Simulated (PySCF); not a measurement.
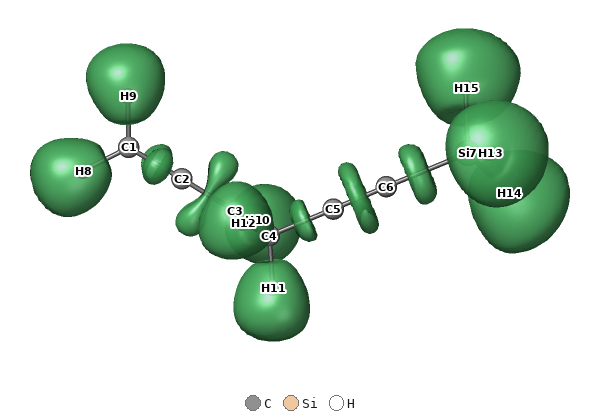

C6H8Si (SMILES C=C=CCC#C[SiH3]). Isosurface of the electron localisation function at 0.85 (green), seen at a tilt. Core shells and regions of very low density are left out.

Geometry: GFN2-xTB.

Theory: CAM-B3LYP/def2-SVPD, SCF density, gas phase in PySCF 2.14.0.

```xyz
15

C    -3.5927   -0.1054    0.4543
C    -2.5173   -0.1373   -0.2652
C    -1.4368   -0.1966   -0.9781
C    -0.3113   -1.1673   -0.7081
C     0.9219   -0.4476   -0.4518
C     1.9315    0.1816   -0.2574
Si    3.4907    1.1177    0.0414
H    -4.4610   -0.6974    0.2105
H    -3.6725    0.5254    1.3254
H    -1.2858    0.4793   -1.8097
H    -0.1679   -1.8123   -1.5830
H    -0.5560   -1.7958    0.1526
H     4.3864    0.2883    0.8530
H     4.1056    1.4149   -1.2560
H     3.1607    2.3604    0.7446
```

Question: Where are the electrons localised?

Answer: The surface consists of five regions between bonded C–C atoms (shared pairs), one region between bonded C–Si atoms (shared pairs) and eight regions around hydrogen nuclei.

Values along some short contacts:
C–C (1.21 Å): the ELF peaks at about 0.85 between the atoms (a multiple bond). C–Si (1.84 Å): the ELF peaks at about 0.95 between the atoms; localised, covalent bonding.

The TDDFT CAM-B3LYP/def2-SVPD run behind this (15 atoms in its input) needed 90 s (wall time) on one thread of Arm Neoverse N1, with a peak memory of 0.94 GiB. The host was shared with other jobs, which can slow a run.
